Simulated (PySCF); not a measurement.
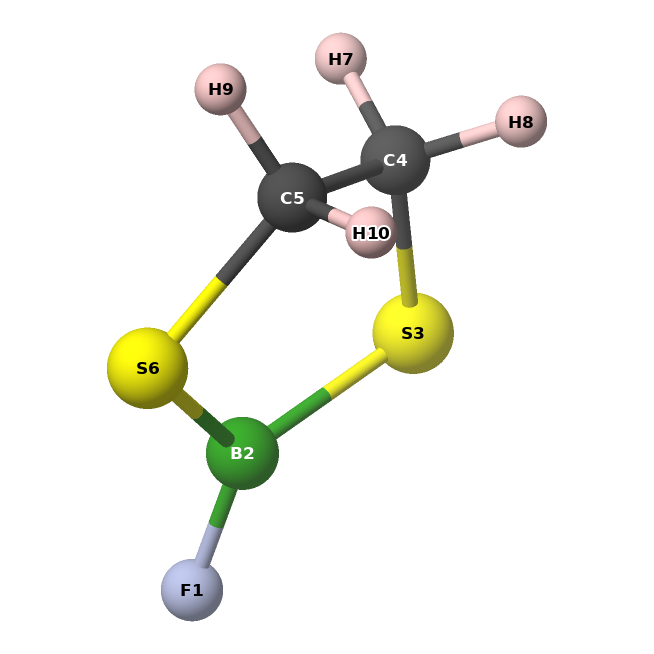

Charge +1, doublet. The computed structure is the end point of a GFN2-xTB optimisation. No frequency run is at hand to confirm it as a minimum. Properties computed with UKS B3LYP, pcH-1 on B C F H S, non-relativistic (PySCF 2.14.0).

Give the isotropic hyperfine couplings (Fermi-contact term alone) of F1, B2, S3, C4, C5, S6, H7, H8, H9, H10.

```csv
atom,isotope,a_iso (MHz)
F1,19F,−15.9
B2,11B,−23.6
S3,33S,18.1
C4,13C,−9.9
C5,13C,−9.9
S6,33S,18.1
H7,1H,107.7
H8,1H,39.0
H9,1H,39.1
H10,1H,107.8
```

The geometry is semi-empirical. Around B such bond lengths and angles can be off by a tenth of an ångström or more and by several degrees, and values that hang on the shape move with them.

Run time: the PySCF run behind this (10 atoms in its input) took 47 s of wall time on one thread of Arm Neoverse V2, with a peak memory of 0.79 GiB. The host was shared with other jobs, which can slow a run.
